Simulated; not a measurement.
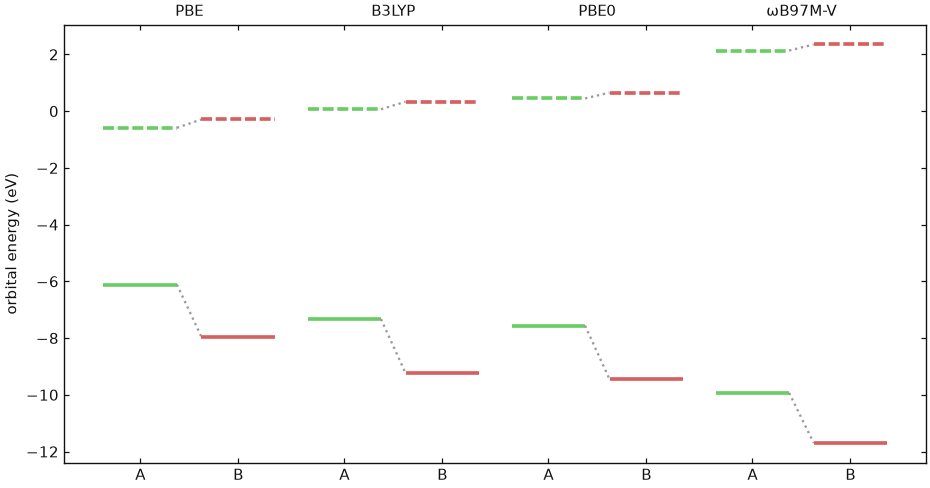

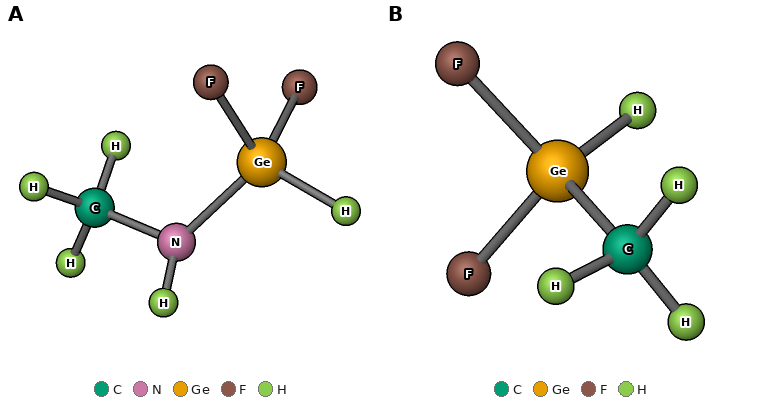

One change: A, CH₅F₂GeN (SMILES C[NH][GeH]([F])[F]), becomes B, CH₄F₂Ge (SMILES [CH3][GeH]([F])[F]). CH₄N (bound through N) on Ge is replaced by CH₃. HOMO (solid) and LUMO (dashed) computed in def2-TZVPP at PBE0-D4/def2-TZVP geometries, both minima by their frequencies, gas phase. Empty levels above zero depend strongly on the basis.

**What does the change do to HOMO and LUMO?**

PBE: the HOMO falls by 1.85 eV, the LUMO rises by 0.30 eV, and the separation goes from 5.53 to 7.67 eV. B3LYP: the HOMO falls by 1.90 eV, the LUMO rises by 0.27 eV, and the separation goes from 7.40 to 9.57 eV. PBE0: the HOMO falls by 1.89 eV, the LUMO rises by 0.20 eV, and the separation goes from 8.01 to 10.11 eV. ωB97M-V: the HOMO falls by 1.76 eV, the LUMO rises by 0.22 eV, and the separation goes from 12.07 to 14.05 eV.

**Do the functionals agree on the effect?**

They agree on the direction for both levels; the HOMO shift lies between −1.90 and −1.76 eV and the LUMO shift between 0.20 and 0.30 eV, while the separations themselves differ by up to 6.5 eV between functionals.

Note: one conformer of each flexible molecule.
